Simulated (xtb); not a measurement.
**Energy and gradient calculation, with input and output: CH4GaNO**

CH4GaNO, SMILES N=[C](O)[GaH2], computed with GFN1-xTB (xtb 6.7.1).

The geometry comes from this level: GFN2-xTB.

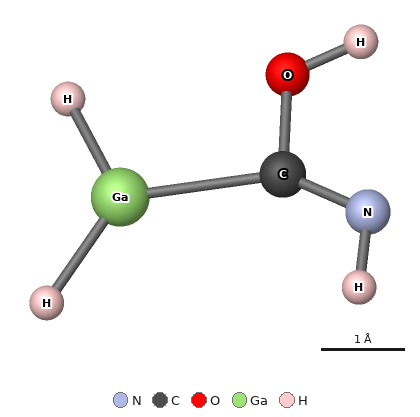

Figure 1. The structure as given in the input (ball-and-stick view, seen at a tilt). Sticks mark near contacts. Bond lengths as drawn: C–Ga 2.04 Å, C–N 1.26 Å, C–O 1.35 Å, Ga–H 1.58 to 1.61 Å, H–N 1.02 Å and H–O 0.97 Å.

## Input file (input.xyz)
```
8

N      0.26721     1.69843    -0.57189
C      0.14973     0.56491    -0.03907
O      0.61722     0.36980     1.21486
Ga    -0.49737    -1.36122    -0.21518
H     -0.10292     1.78174    -1.51405
H      1.01208     1.18271     1.57445
H     -1.21230    -1.98857    -1.50882
H     -0.23364    -2.24779     1.05969
```

Launched with:
```bash
xtb input.xyz --grad --gfn 1 > run.log
```

## The program's output
```
* xtb version 6.7.1
   ID    Z sym.   atoms
    1    7 N      1
    2    6 C      2
    3    8 O      3
    4   31 Ga     4
    5    1 H      5-8

           -------------------------------------------------
          |                Calculation Setup                |
           -------------------------------------------------

          program call               : xtb input.xyz --grad --gfn 1
          coordinate file            : input.xyz
          omp threads                :                     1

           -------------------------------------------------
          |                 G F N 1 - x T B                 |
           -------------------------------------------------

      * Hamiltonian:
        H0-scaling (s, p, d)           1.850000    2.250000    2.000000
        zeta-weighting                 0.000000
      * Dispersion:
        s8                             2.400000
        a1                             0.630000
        a2                             5.000000
        s9                             0.000000
      * Repulsion:
        kExp                           1.500000
        rExp                           1.000000
      * Coulomb:
        alpha                          2.000000
        third order                    atomic
        anisotropic                    false
      * Halogen bond correction:
        rad-scale                      1.300000
        damping                        0.440000

          ...................................................
          :                      SETUP                      :
          :.................................................:
          :  # basis functions                  30          :
          :  # atomic orbitals                  29          :
          :  # shells                           17          :
          :  # electrons                        22          :
          :  # halogen bonds                     0          :
          :  max. iterations                   250          :
          :  Hamiltonian                  GFN1-xTB          :
          :  restarted?                      false          :
          :  GBSA solvation                  false          :
          :  PC potential                    false          :
          :  electronic temp.          300.0000000     K    :
          :  accuracy                    1.0000000          :
          :  -> integral cutoff          0.2500000E+02      :
          :  -> integral neglect         0.1000000E-07      :
          :  -> SCF convergence          0.1000000E-05 Eh   :
          :  -> wf. convergence          0.2000000E-04 e    :
          :  Broyden damping             0.4000000          :
          :  net charge                          0          :
          :  unpaired electrons                  0          :
          ...................................................

 iter      E             dE          RMSdq      gap      omega  full diag
   1    -13.4916826 -0.134917E+02  0.624E+00    3.93       0.0  T
   2    -13.5467550 -0.550724E-01  0.390E+00    3.73       1.0  T
   3    -13.5450622  0.169282E-02  0.174E+00    3.89       1.0  T
   4    -13.5539298 -0.886760E-02  0.209E-01    3.77       1.0  T
   5    -13.5540985 -0.168697E-03  0.483E-02    3.79       1.0  T
   6    -13.5541056 -0.714903E-05  0.805E-03    3.79       4.4  T
   7    -13.5541058 -0.190492E-06  0.192E-03    3.79      18.4  T
   8    -13.5541058 -0.219107E-07  0.371E-04    3.79      95.4  T
   9    -13.5541058 -0.289999E-09  0.845E-05    3.79     418.5  T
  10    -13.5541058 -0.285905E-10  0.981E-06    3.79    3605.8  T

   *** convergence criteria satisfied after 10 iterations ***

         #    Occupation            Energy/Eh            Energy/eV
      -------------------------------------------------------------
         1        2.0000           -0.8020312             -21.8244
       ...           ...                  ...                  ...
         5        2.0000           -0.5755354             -15.6611
         6        2.0000           -0.5520024             -15.0207
         7        2.0000           -0.5280224             -14.3682
         8        2.0000           -0.4875869             -13.2679
         9        2.0000           -0.4466451             -12.1538
        10        2.0000           -0.4383054             -11.9269
        11        2.0000           -0.3878017             -10.5526 (HOMO)
        12                         -0.2485198              -6.7626 (LUMO)
        13                         -0.1868386              -5.0841
        14                         -0.1594268              -4.3382
        15                         -0.1322218              -3.5979
        16                         -0.0936827              -2.5492
       ...                                ...                  ...
        29                          0.8712467              23.7078
      -------------------------------------------------------------
                  HL-Gap            0.1392818 Eh            3.7901 eV
             Fermi-level           -0.3181608 Eh           -8.6576 eV

 SCC (total)                   0 d,  0 h,  0 min,  0.005 sec
 SCC setup                      ...        0 min,  0.000 sec (  1.197%)
 Dispersion                     ...        0 min,  0.000 sec (  0.497%)
 classical contributions        ...        0 min,  0.000 sec (  0.267%)
 integral evaluation            ...        0 min,  0.001 sec ( 25.528%)
 iterations                     ...        0 min,  0.001 sec ( 27.052%)
 molecular gradient             ...        0 min,  0.002 sec ( 43.579%)
 printout                       ...        0 min,  0.000 sec (  1.732%)

         :::::::::::::::::::::::::::::::::::::::::::::::::::::
         ::                     SUMMARY                     ::
         :::::::::::::::::::::::::::::::::::::::::::::::::::::
         :: total energy             -13.450256779992 Eh    ::
         :: gradient norm              0.051020298404 Eh/a0 ::
         :: HOMO-LUMO gap              3.790051923342 eV    ::
         ::.................................................::
         :: SCC energy               -13.554105849718 Eh    ::
         :: -> electrostatic           0.055403056367 Eh    ::
         :: repulsion energy           0.105823995005 Eh    ::
         :: dispersion energy         -0.001974925279 Eh    ::
         :: halogen bond corr.         0.000000000000 Eh    ::
         :: add. restraining           0.000000000000 Eh    ::
         :: total charge               0.000000000000 e     ::
         :::::::::::::::::::::::::::::::::::::::::::::::::::::

           -------------------------------------------------
          |                Property Printout                |
           -------------------------------------------------

    * Orbital Energies and Occupations

         #    Occupation            Energy/Eh            Energy/eV
      -------------------------------------------------------------
         1        2.0000           -0.8020312             -21.8244
         2        2.0000           -0.7403687             -20.1465
         3        2.0000           -0.6651269             -18.0990
         4        2.0000           -0.6093327             -16.5808
         5        2.0000           -0.5755354             -15.6611
         6        2.0000           -0.5520024             -15.0207
         7        2.0000           -0.5280224             -14.3682
         8        2.0000           -0.4875869             -13.2679
         9        2.0000           -0.4466451             -12.1538
        10        2.0000           -0.4383054             -11.9269
        11        2.0000           -0.3878017             -10.5526 (HOMO)
        12                         -0.2485198              -6.7626 (LUMO)
        13                         -0.1868386              -5.0841
        14                         -0.1594268              -4.3382
        15                         -0.1322218              -3.5979
        16                         -0.0936827              -2.5492
        17                         -0.0909448              -2.4747
        18                         -0.0703631              -1.9147
        19                         -0.0526412              -1.4324
        20                         -0.0504711              -1.3734
        21                         -0.0414733              -1.1285
        22                          0.0444846               1.2105
       ...                                ...                  ...
        29                          0.8712467              23.7078
      -------------------------------------------------------------
                  HL-Gap            0.1392818 Eh            3.7901 eV
             Fermi-level           -0.3181608 Eh           -8.6576 eV

  Mulliken/CM5 charges         n(s)   n(p)   n(d)
     1N    -0.48049 -0.76664   1.526  3.954  0.000
     2C     0.30211  0.41256   1.065  2.633  0.000
     3O    -0.49037 -0.68308   1.688  4.803  0.000
     4Ga    0.36561  0.26463   1.328  1.141  0.166
     5H     0.19382  0.38210   0.806  0.000  0.000
     6H     0.35591  0.53134   0.644  0.000  0.000
     7H    -0.14044 -0.09054   1.140  0.000  0.000
     8H    -0.10615 -0.05037   1.106  0.000  0.000

Wiberg/Mayer (AO) data.
largest (>0.10) Wiberg bond orders for each atom

 ---------------------------------------------------------------------------
     #   Z sym  total        # sym  WBO       # sym  WBO       # sym  WBO
 ---------------------------------------------------------------------------
     1   7 N    3.040 --     2 C    1.819     5 H    0.946     3 O    0.120
                             4 Ga   0.104
     2   6 C    3.747 --     1 N    1.819     3 O    1.019     4 Ga   0.784
     3   8 O    2.173 --     2 C    1.019     6 H    0.847     4 Ga   0.163
                             1 N    0.120
     4  31 Ga   2.789 --     8 H    0.873     7 H    0.843     2 C    0.784
                             3 O    0.163     1 N    0.104
     5   1 H    0.986 --     1 N    0.946
     6   1 H    0.892 --     3 O    0.847
     7   1 H    0.986 --     4 Ga   0.843
     8   1 H    0.994 --     4 Ga   0.873
 ---------------------------------------------------------------------------

Topologies differ in total number of bonds
Writing topology from bond orders to xtbtopo.mol

 dipole moment from electron density (au)
     X       Y       Z
  -0.0428   0.0954  -0.1589  total (Debye):    0.484

           -------------------------------------------------
          | TOTAL ENERGY              -13.450256779992 Eh   |
          | GRADIENT NORM               0.051020298404 Eh/α |
          | HOMO-LUMO GAP               3.790051923342 eV   |
           -------------------------------------------------

------------------------------------------------------------------------
------------------------------------------------------------------------
 total:
 *  cpu-time:     0 d,  0 h,  0 min,  0.010 sec
 * ratio c/w:     0.999 speedup
 SCF:
 *  cpu-time:     0 d,  0 h,  0 min,  0.005 sec
 * ratio c/w:     1.000 speedup
```

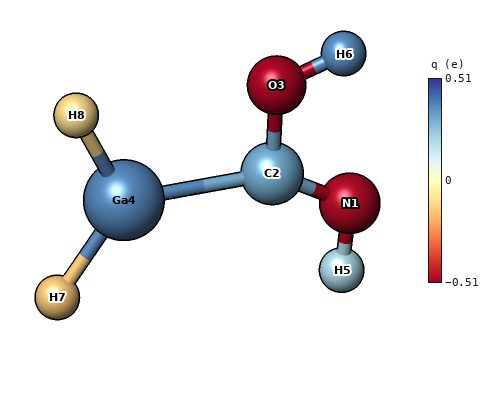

Figure 2. Mulliken charges, as the colour of each atom (ball-and-stick view, seen at a tilt; atoms are numbered from 1 in the order of the input). By element: N −0.48, C +0.30, O −0.49, Ga +0.37 and H −0.14 to +0.36 e.

## Key numbers

- outcome: converged
- electrons treated: 22
- total energy: −13.450257 hartree
- dispersion energy: −0.001975 hartree
- basis functions: 30
- largest force: 1.726 eV/Å
- HOMO: −10.55 eV
- LUMO: −6.76 eV
- dipole moment: 0.48 D
- hardware: 1 thread of Intel Xeon (Sapphire Rapids), 16 GiB of memory available, shared host
- peak memory: 0.07 GiB
